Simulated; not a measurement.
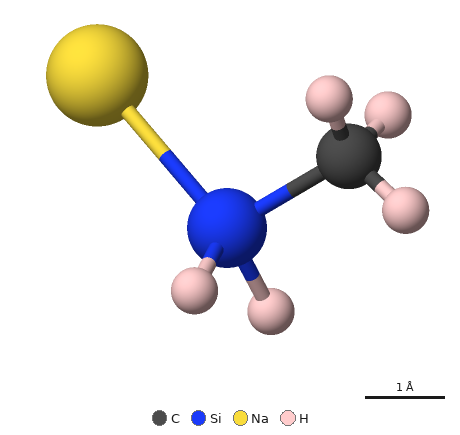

CH5NaSi, before the relaxation. A ball-and-stick model, seen at a tilt.

Method: RKS PBE0-D4/def2-TZVP.

Input file:
```yaml
crystal:
  periodic: [false, false, false]
  atoms:
    - {symbol: C, position_ang: [-0.667160, 0.720870, -0.104570]}
    - {symbol: Si, position_ang: [0.548940, -0.746320, -0.087230]}
    - {symbol: Na, position_ang: [1.991230, -0.497450, 2.241680]}
    - {symbol: H, position_ang: [-1.287400, 0.718050, -0.998390]}
    - {symbol: H, position_ang: [-0.139010, 1.672170, -0.077860]}
    - {symbol: H, position_ang: [-1.334450, 0.691220, 0.754710]}
    - {symbol: H, position_ang: [1.221260, -0.641480, -1.407210]}
    - {symbol: H, position_ang: [-0.333410, -1.917050, -0.321120]}
basis:
  gaussian: {orbitals: def2-TZVP}
hamiltonian: {xc: pbe0, dispersion: d4}
relax: {f_tol: 0.005, max_steps: 200}
```

Q: Where does the relaxation end?

A: Over 5 geometry steps the energy falls by 0.052 eV. Largest force component: 0.38 eV/Å at the start, 0.0032 eV/Å at the end. The atom that moves furthest after the best rigid fit is Na3 (0.32 Å). By element the largest moves are Na 0.32 Å, H 0.13 Å, Si 0.11 Å, C 0.09 Å. Among the contacts that change: Si2–H8 1.485 → 1.508 Å, Si2–H7 1.485 → 1.508 Å, Si2–Na3 2.751 → 2.765 Å, C1–H4 1.088 → 1.093 Å. Bond angles that change, for instance: C1–Si2–Na3 105.8° → 118.5°, Na3–Si2–H7 120.6° → 112.6°. The run took of the order of 40 core-seconds on a shared host.

Step by step:

```
step  E − E(0), eV  largest force component, eV/Å
   0        0.0000                         0.3759
   1       -0.0372                         0.1772
   2       -0.0509                         0.0762
   3       -0.0521                         0.0441
   4       -0.0523                         0.0092
   5       -0.0523                         0.0032
```

The structure at the end:

```xyz
8

C    -0.7364    0.7646   -0.1528
Si    0.5282   -0.6578   -0.0185
Na    2.1714   -0.7581    2.2033
H    -1.3243    0.6946   -1.0716
H    -0.2308    1.7337   -0.1472
H    -1.4278    0.7488    0.6936
H     1.3037   -0.6097   -1.3110
H    -0.2840   -1.9160   -0.1958
```

After the run, drawn alike:

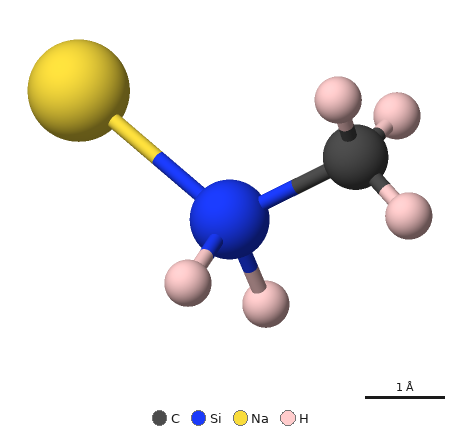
